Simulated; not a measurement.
C3H4N: several calculations on one system

### Relaxation

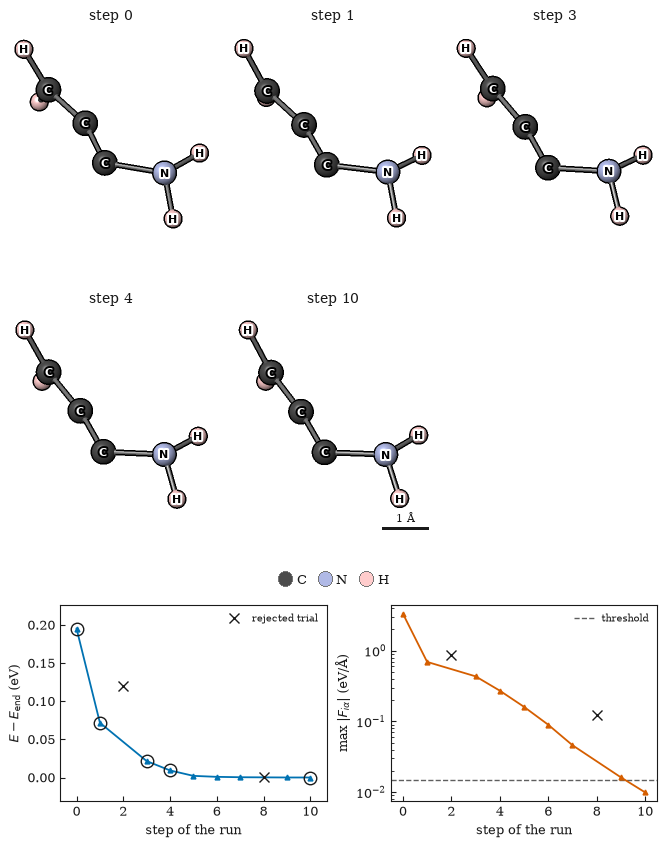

Frames of a relaxation of C3H4N (charge −1), marked on the history of the run. Style: ball-and-stick. Shown from a free direction.

The run was meant to prepare an end point of a later path (torsion) calculation, from a guessed geometry; whether the relaxed structure still is that end point isn't judged here.

Level of theory: RKS PBE-D4/def2-SVP. Settings: no spin polarisation; force threshold 0.015 eV/Å; at most 40 steps.

### Describe the path.

The energy falls by 0.195 eV in 8 accepted moves (10 points after the start). The largest force component goes from 3.3 to 0.0099 eV/Å. The line search rejected the trial steps at points 2, 8 of the run, counted from 0. The largest move after the best rigid fit is that of a C atom, 0.19 Å. Largest moves by element: C 0.19 Å, H 0.16 Å, N 0.06 Å. Among the contacts that change: C–C 1.263 → 1.303 Å, C–H 1.094 → 1.114 Å, C–N 1.438 → 1.418 Å, C–C 1.338 → 1.356 Å. Among the angles between lasting bonds that change: C–C–C 162.6° → 174.1°, C–C–N 131.9° → 127.0°, C–N–H 109.5° → 112.1°. From step 0 to 1: an H atom moves most (0.16 Å), energy −0.123 eV. From step 1 to 3: a C atom moves most (0.10 Å), energy −0.050 eV. From step 3 to 4: an H atom moves most (0.07 Å), energy −0.012 eV. From step 4 to 10: an H atom moves most (0.05 Å), energy −0.009 eV.

| step | E − E(0), eV | largest force component, eV/Å | note |
| --- | --- | --- | --- |
| 0 | 0.0000 | 3.3355 |  |
| 1 | -0.1235 | 0.6946 |  |
| 2 | -0.0752 | 0.8711 | rejected |
| 3 | -0.1737 | 0.4342 |  |
| 4 | -0.1859 | 0.2724 |  |
| 5 | -0.1930 | 0.1609 |  |
| 6 | -0.1943 | 0.0898 |  |
| 7 | -0.1948 | 0.0462 |  |
| 8 | -0.1943 | 0.1215 | rejected |
| 9 | -0.1952 | 0.0162 |  |
| 10 | -0.1952 | 0.0099 |  |

Limits of the set-up: the basis has no diffuse functions, which an anion needs.

### Relaxation

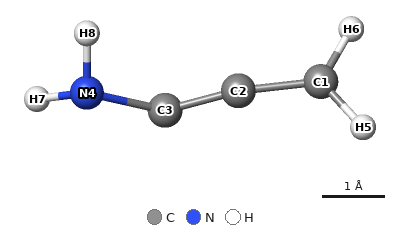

Starting structure of C3H4N (charge −1). A ball-and-stick model, seen face on.

The run was meant to prepare an end point of a later path (torsion) calculation, from a guessed geometry; whether the relaxed structure still is that end point isn't judged here.

The calculation used an electronic-structure code, RKS PBE-D4/def2-SVP.

The input:
```yaml
crystal:
  periodic: [false, false, false]
  atoms:
    - { symbol: C, position_ang: [-0.52039, 1.75061, -0.2015] }
    - { symbol: C, position_ang: [-0.2553, 0.45351, -0.0053] }
    - { symbol: C, position_ang: [-0.38428, -0.7948, 0.13741] }
    - { symbol: "N", position_ang: [0.5633, -1.8261, 0.46182] }
    - { symbol: H, position_ang: [-0.52636, 2.20403, -1.19671] }
    - { symbol: H, position_ang: [-0.78375, 2.42894, 0.61414] }
    - { symbol: H, position_ang: [0.12963, -2.68535, 0.82444] }
    - { symbol: H, position_ang: [1.20986, -1.48369, 1.17268] }
total_charge: -1
basis:
  gaussian: { orbitals: def2-SVP }
hamiltonian:
  xc: pbe
  dispersion: d4
relax:
  f_tol: 0.015
  max_steps: 40
output:
  orbitals: {}
```

Launched with:
```bash
dft run input.yaml --threads 1 --pin off --max-ram 2048MiB --backend cpu --events-out ev --progress --plain --runs-dir out
```

### Predict the outcome.

H5 moves most after the best rigid fit: 0.25 Å. By element the largest moves are H 0.25 Å, C 0.21 Å, N 0.05 Å. Some distances before and after: C2–C3 1.263 → 1.303 Å, N4–H8 1.020 → 1.043 Å, C3–N4 1.438 → 1.418 Å, C1–H5 1.094 → 1.114 Å. Bond angles that change, for instance: C1–C2–C3 162.6° → 174.1°, C3–N4–H8 109.5° → 115.7°, C2–C3–N4 131.9° → 126.9°. The energy falls by 5.44 kcal/mol in 7 accepted moves (10 points after the start). The largest force component goes from 3.4 to 0.0076 eV/Å. The line search rejected the trial steps at points 4, 6, 8 of the run, counted from 0. The run took 20 s on 1 thread of Intel(R) Xeon(R) Platinum 8259CL CPU @ 2.50GHz (Skylake/Cascade Lake) (shared host), peak memory 0.16 GiB.

Step by step:

```json
{"step": "0", "E − E(0), kcal/mol": "0.00", "largest force component, eV/Å": "3.4405", "note": ""}
{"step": "1", "E − E(0), kcal/mol": "-3.62", "largest force component, eV/Å": "0.9483", "note": ""}
{"step": "2", "E − E(0), kcal/mol": "-3.88", "largest force component, eV/Å": "0.5176", "note": ""}
{"step": "3", "E − E(0), kcal/mol": "-5.06", "largest force component, eV/Å": "0.4853", "note": ""}
{"step": "4", "E − E(0), kcal/mol": "-3.99", "largest force component, eV/Å": "0.9377", "note": "rejected"}
{"step": "5", "E − E(0), kcal/mol": "-5.38", "largest force component, eV/Å": "0.2274", "note": ""}
{"step": "6", "E − E(0), kcal/mol": "-5.26", "largest force component, eV/Å": "0.2434", "note": "rejected"}
{"step": "7", "E − E(0), kcal/mol": "-5.44", "largest force component, eV/Å": "0.0705", "note": ""}
{"step": "8", "E − E(0), kcal/mol": "-5.33", "largest force component, eV/Å": "0.1853", "note": "rejected"}
{"step": "9", "E − E(0), kcal/mol": "-5.44", "largest force component, eV/Å": "0.0158", "note": ""}
{"step": "10", "E − E(0), kcal/mol": "-5.44", "largest force component, eV/Å": "0.0076", "note": ""}
```

Final geometry:

```xyz
8

C    -0.5112    1.7275   -0.1819
C    -0.4500    0.3825   -0.0204
C    -0.5220   -0.9126    0.1054
N     0.5339   -1.7937    0.4491
H    -0.2827    2.2346   -1.1466
H    -0.8274    2.4203    0.6305
H     0.1970   -2.6296    0.9393
H     1.2950   -1.3819    1.0315
```

After the run, drawn alike:

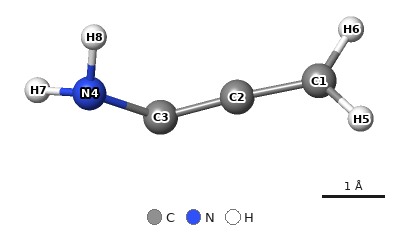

Limits of the set-up: the basis has no diffuse functions, which an anion needs.

### Path

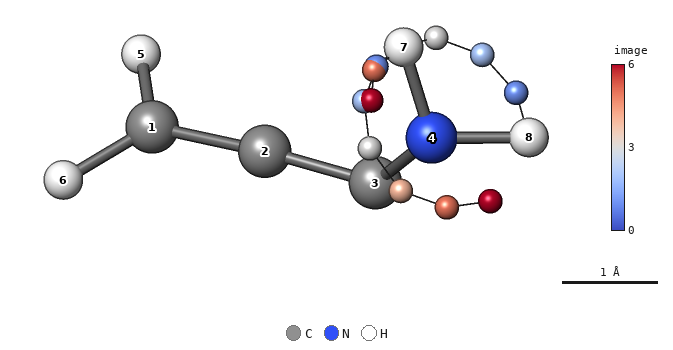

NEB run on C3H4N (charge −1). Images are numbered from 0 (start) to 6 (end). The start is drawn whole; smaller spheres mark the moving atoms (H) in the later images, joined by lines and coloured by the number of the image. Style: ball-and-stick. Shown at a tilt.

These are results of an electronic-structure code, RKS PBE-D4/def2-SVP, not measurements. Settings: 5 movable images; climbing image; force threshold 0.05 eV/Å; iteration limit 60; starting path through a guess of the saddle point.

### Describe the path and its energy.

The motion is a rotation about the C3–N4 bond by about 180°. No bond forms or breaks between the ends. Among the angles between lasting bonds that change up to the highest image: C3–N4–H7 115.7° → 105.8°, H7–N4–H8 107.1° → 100.2°. The barrier is about 10.5 kcal/mol in both directions, with image 3 at the top; the ends have the same energy. The band is converged. At the top, the vibrational analysis gives one imaginary mode (405i cm⁻¹), as a transition state must have.

Limits of the set-up: the basis has no diffuse functions, which an anion needs.
